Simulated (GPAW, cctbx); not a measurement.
# Spherical atoms fitted to a bonded crystal: ScAl₃

ScAl₃, cubic, space group Pm3̄m (No. 221), with a = 4.104 Å. X-ray intensities were simulated from a density by PBE in GPAW (a 450 eV cutoff and 6 × 6 × 6 k-points), with known thermal motion and noise (60,000 counts for the strongest reflection, and 0.5 % on top), and then refined in cctbx with spherical atoms, as is usual. The goodness of fit tells how far the misfit exceeds the noise, for three ranges of the data; d is the spacing of the reflecting planes.

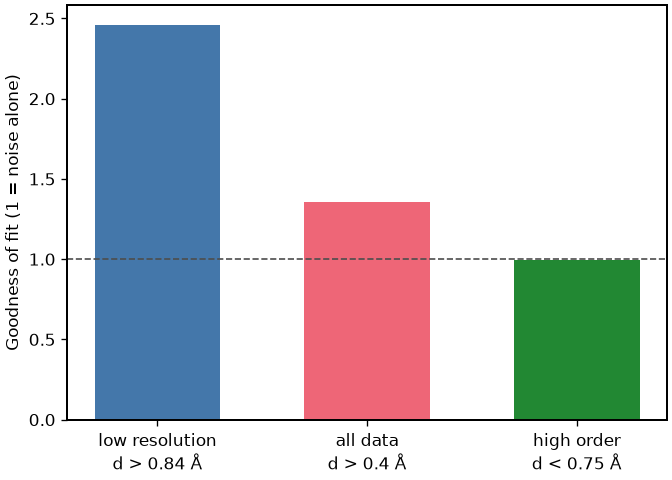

With the low-resolution data alone the goodness of fit is 2.5, with the high-order data 1.0. The shared and shifted outer electrons show at low angles; at high angles the cores do nearly all of the scattering, and they stay spherical. In all three fits the displacement parameters stay within 5 % or three standard uncertainties of the true ones.

| data | unique reflections | goodness of fit | R1 (%) |
| --- | --- | --- | --- |
| low resolution | 23 | 2.46 | 0.40 |
| all data | 152 | 1.35 | 0.42 |
| high order | 120 | 0.99 | 0.40 |

Wall times of the underlying runs (ScAl3), on shared hosts:

| program | run | level | atoms | k-mesh | cutoff | hardware | runs | wall time |
| --- | --- | --- | --- | --- | --- | --- | --- | --- |
| GPAW | SCF and density | PBE | 4 | 6×6×6 | 450 eV | 4 MPI ranks of Arm Neoverse N1 | 1 | 11 s |
| cctbx | simulated reflections | – | – | – | – | 1 thread of Arm Neoverse N1 | 1 | 0.45 s |
| cctbx | refinement | – | – | – | – | 1 thread of Arm Neoverse N1 | 3 | 0.58 to 0.61 s each |

Each time is that of one step. Some steps read the files of earlier runs, which need not all be listed here.
